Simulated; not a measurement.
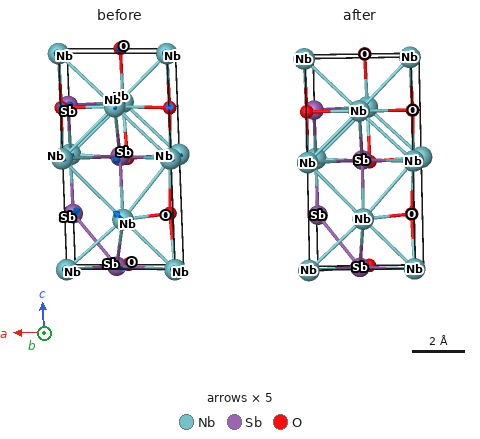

The structure of solid NbSbO (a generated structure, set up in P1) (coarse preliminary run) before (left) and after (right) a relaxation, at one scale. The blue arrows give the displacements (the part carried along by the change of the cell is left out), 5 times their true length.

A ball-and-stick model of the cell of the calculation, seen from a free direction.

These are results of DFT PBE, scalar-relativistic, plane waves, PAW, not measurements. Set-up: plane-wave cutoff 420 eV; k-point mesh 6 × 4 × 4; occupations gaussian; smearing width 0.2 eV; no spin polarisation; cell and atoms relaxed; force threshold 0.025 eV/Å; at most 60 steps.

Describe what moved and what it gained.

Answer. The run was cut off at its time limit before the relaxation converged, so the last structure is only a point on the way. The energy falls by 107 meV per atom in 1 geometry step. The largest force component goes from 2.7 to 2.2 eV/Å. Pressure: −3.90 GPa at the start and 0.22 GPa at the end. A Sb atom moves most relative to the cell: 0.19 Å roughly along [−1 −2 0]. Largest moves by element: Sb 0.19 Å, Nb 0.12 Å, O 0.12 Å. Cell: a 4.227 → 4.126 Å (−2.4 %), b 6.803 → 6.653 Å (−2.2 %), c 8.430 → 8.255 Å (−2.1 %), α 90.7° → 90.4°, β 87.8° → 89.6°. Volume −6.4 %. Some distances before and after: Nb–Sb 3.481 → 3.197 Å, Nb–Nb 3.356 → 3.089 Å, Nb–Sb 3.447 → 3.208 Å, Nb–Sb 3.498 → 3.278 Å. Bond angles that change, for instance: Nb–O–Nb 160.5° → 152.7°, Nb–O–Nb 144.8° → 151.3°, Nb–Sb–Nb 89.1° → 82.7°. The space group stays P1 (No. 1). Cost: 6.1 min on 1 thread of Arm Neoverse V1, with other jobs on the host, peak memory 0.94 GiB.
